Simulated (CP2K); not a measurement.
**C4H6B+ (SMILES BC[c+]1cc1): an attempt with CP2K**

Wanted: a single-point energy of C4H6B+.

The results are computed with CP2K 2026.2.

2 further runs of the same task are left out: 2 set aside as unsound or not needed.

### 1 Starting point

The species is C4H6B+ (11 atoms), meant as a singlet with charge +1. As SMILES, `BC[c+]1cc1`. The shape is that of a GFN2-xTB optimisation. This is one conformer, not always the lowest.

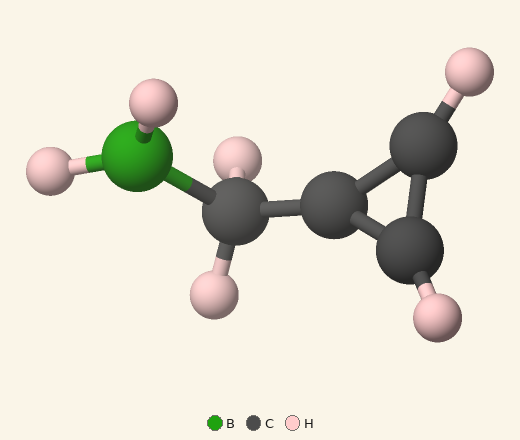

The structure, seen from a chosen angle (boron green, carbon dark grey, hydrogen pink).

### 2 The job

Contents of molecule.pdb:

```
HETATM    1 B    MOL A   1      -1.734   0.240   0.518  1.00  0.00           B
HETATM    2 C    MOL A   1      -0.265  -0.255   0.947  1.00  0.00           C
HETATM    3 C    MOL A   1       0.649  -0.108  -0.119  1.00  0.00           C
HETATM    4 C    MOL A   1       1.625   0.632  -0.800  1.00  0.00           C
HETATM    5 C    MOL A   1       1.170  -0.522  -1.352  1.00  0.00           C
HETATM    6 H    MOL A   1      -2.507   0.340   1.379  1.00  0.00           H
HETATM    7 H    MOL A   1      -1.996   0.456  -0.595  1.00  0.00           H
HETATM    8 H    MOL A   1      -0.457  -1.308   1.181  1.00  0.00           H
HETATM    9 H    MOL A   1       0.052   0.271   1.848  1.00  0.00           H
HETATM   10 H    MOL A   1       2.267   1.483  -0.854  1.00  0.00           H
HETATM   11 H    MOL A   1       1.196  -1.228  -2.153  1.00  0.00           H
END
```

Contents of qs.inp:

```
&GLOBAL
   PROJECT qs
   RUN_TYPE ENERGY
   PRINT_LEVEL MEDIUM
&END GLOBAL
&FORCE_EVAL
   METHOD Quickstep
   &DFT
      CHARGE 1
      &QS
         METHOD PM7
         EPS_DEFAULT 1.0E-10
         &XTB
            GFN_TYPE TBLITE
            &TBLITE
               METHOD GFN2
            &END TBLITE
            CHECK_ATOMIC_CHARGES F
         &END XTB
      &END QS
      &POISSON
         PERIODIC NONE
         POISSON_SOLVER ANALYTIC
      &END POISSON
      &SCF
         SCF_GUESS ATOMIC
         EPS_SCF 1.0E-06
         MAX_SCF 150
         ADDED_MOS 8
         &DIAGONALIZATION
            ALGORITHM STANDARD
         &END DIAGONALIZATION
         &MIXING
            METHOD DIRECT_P_MIXING
            ALPHA 0.4
         &END MIXING
         &SMEAR ON
            METHOD FERMI_DIRAC
            ELECTRONIC_TEMPERATURE [K] 300
         &END SMEAR
      &END SCF
      &PRINT
         &MOMENTS
            PERIODIC F
            REFERENCE COM
            MAX_MOMENT 1
         &END MOMENTS
         &MO ON
            ENERGIES T
            OCCUPATION_NUMBERS T
            NDIGITS 6
            &EACH
               QS_SCF 0
            &END EACH
            ADD_LAST NUMERIC
         &END MO
         &HIRSHFELD OFF
         &END HIRSHFELD
      &END PRINT
   &END DFT
   &SUBSYS
      &CELL
         ABC 20.8 18.8 20
         PERIODIC NONE
      &END CELL
      &TOPOLOGY
         COORD_FILE_NAME molecule.pdb
         COORD_FILE_FORMAT PDB
         CONN_FILE_FORMAT OFF
         &CENTER_COORDINATES
         &END CENTER_COORDINATES
      &END TOPOLOGY
   &END SUBSYS
&END FORCE_EVAL
```

The run is started by

```bash
$ OMP_NUM_THREADS=1 cp2k.psmp qs.inp > qs.out
```

The program printed:

```text
*******************************************************************************
 *   ___                                                                       *
 *  /   \                                                                      *
 * [ABORT]                                                                     *
 *  \___/                    invalid value for enumeration:PM7                 *
 *    |                                                                        *
 *  O/|                                                                        *
 * /| |                                                                        *
 * / \                                     input/input_enumeration_types.F:215 *
 *******************************************************************************

 ===== Routine Calling Stack =====

            6 val_create_parsing
            5 section_vals_parse
            4 section_vals_parse
            3 section_vals_parse
            2 section_vals_parse
            1 read_input

Program received signal SIGABRT: Process abort signal.

Backtrace for this error:
#0  0x4ff1c7eef957 in ???
#1  0x4ff1e87a4cac in __pthread_kill_implementation
#2  0x4ff1e874bfb7 in raise
#3  0x4ff1e8735d37 in abort
#4  0x4ff1c85c2d83 in ???
#5  0x4ff1c85c4297 in ???
#6  0x4ff1c85c4497 in ???
#7  0x4ff1c872226f in ???
#8  0x4ff1c873183b in ???
#9  0x4ff1c873367b in ???
#10  0x4ff1c87338f7 in ???
#11  0x4ff1c87338f7 in ???
#12  0x4ff1c87338f7 in ???
#13  0x4ff1c8009807 in ???
#14  0x4ff1c8874e8b in ???
#15  0x4ff1c8879d0b in ???
#16  0x4ff1c7f90db3 in ???
#17  0x4ff1c7f8ef13 in ???
#18  0x4ff1e8736573 in __libc_start_call_main
#19  0x4ff1e8736657 in __libc_start_main_impl
#20  0x4ff1c7f8f06f in ???
#21  0xffffffffffffffff in ???
```

Run time: 0.34 s. Hardware: 1 thread of Arm Neoverse N1, shared host; peak memory 0.13 GiB.

### 3 What went wrong

The input was rejected.

The telling line is `\___/                    invalid value for enumeration:PM7`. The fault: the keyword for the method is given a word that it doesn't take.
